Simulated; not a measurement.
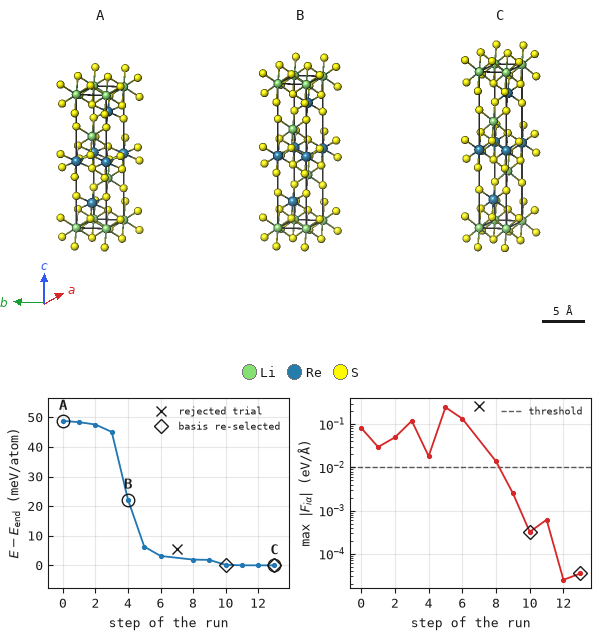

Frames of a relaxation of solid LiReS$_{2}$ (built on the layered alpha-NaFeO2 type), marked on the history of the run. The picture is a ball-and-stick view of the conventional cell (3 times the calculation's cell), seen from a free direction. Lengths and directions refer to the drawn axes.

Case: layered alpha-NaFeO2 type (R-3m, No. 166).

These are results of DFT PBE, scalar-relativistic, plane waves, PAW, not measurements.

Input
```yaml
crystal:
  lattice:
    - [1.8072772736, 1.0434320204, 5.7025211391]
    - [-1.8072772736, 1.0434320204, 5.7025211391]
    - [0.0, -2.0868640408, 5.7025211391]
  atoms:
    - { symbol: Li, position: [0.0, 0.0, 0.0] }
    - { symbol: Re, position: [0.5, 0.5, 0.5] }
    - { symbol: S, position: [0.2388301406, 0.2388301406, 0.2388301406] }
    - { symbol: S, position: [0.7611698594, 0.7611698594, 0.7611698594] }
basis:
  ecutwfc: 420
kpoints:
  mp_grid: { grid: [18, 18, 18] }
hamiltonian:
  xc: pbe
scf:
  occupations: { method: gaussian, width: 0.1 }
output:
  forces: true
  stress: true
  eigenvalues: true
relax:
  adjacent_minimum: "off"
  f_tol: 0.01
  max_steps: 80
  cell: { stress_tol: 0.05 }
```

Command:
```bash
dft run input.yaml --threads 1 --pin off --max-ram 2560MiB --backend cpu --events-out ev --progress --plain --runs-dir out
```

Question: What happens along the run?

Answer: The largest moves relative to the cell, 0.12 Å, are those of S3 and S4. S4 goes along −c. Li and Re stay in place. The drawn cell changes as follows: a = b 3.615 → 3.259 Å (−9.8 %), c 17.108 → 20.059 Å (+17.3 %); the volume changes by −4.7 %. Among the contacts that change: Li1–S3 2.640 → 2.590 Å, Re2–S3 2.425 → 2.446 Å. Bond angles that change, for instance: Re2–S4–Re2 96.4° → 83.6°, S3–Re2–S4 83.6° → 96.4°, S3–Re2–S3 96.4° → 83.6°. The space group stays R-3m (No. 166). Over 10 accepted moves (13 points after the start) the energy falls by 48.8 meV per atom. The largest force component goes from 0.082 to under 0.0001 eV/Å. The pressure goes from 0.24 to 0.00 GPa. The line search rejected the trial step at point 7 of the run, counted from 0. The SCF was repeated twice at an unchanged geometry on a basis and grid sized afresh for the cell, which shifted the energy by 1.7 meV per atom at most. The run took 7.7 min on 1 thread of Arm Neoverse V2, with other jobs on the host, peak memory 0.82 GiB. Energy changes below include the shifts from bases selected anew. From step 0 to 4: S atoms move most (0.11 Å), volume −2.9 %, energy −26.6 meV per atom. From step 4 to 13: volume −1.9 %, energy −22.2 meV per atom.

```
step  E − E(0), meV/atom  largest force component, eV/Å  pressure, GPa  volume, Å³/atom                      note
   0                0.00                         0.0816           0.24           16.130                          
   1               -0.45                         0.0296          -0.01           16.125                          
   2               -1.24                         0.0495           0.08           16.076                          
   3               -3.74                         0.1194          -0.02           16.004                          
   4              -26.64                         0.0181          -0.76           15.667                          
   5              -42.48                         0.2456           0.21           15.116                          
   6              -45.65                         0.1336           1.27           15.193                          
   7              -43.35                         0.2570          -2.10           15.495                  rejected
   8              -46.88                         0.0137          -0.09           15.364                          
   9              -46.97                         0.0025          -0.01           15.341                          
  10              -48.64                         0.0003           0.17           15.341  same geometry, new basis
  11              -48.80                         0.0006           0.03           15.367                          
  12              -48.81                         0.0000           0.00           15.374                          
  13              -48.82                         0.0000           0.00           15.374  same geometry, new basis
```
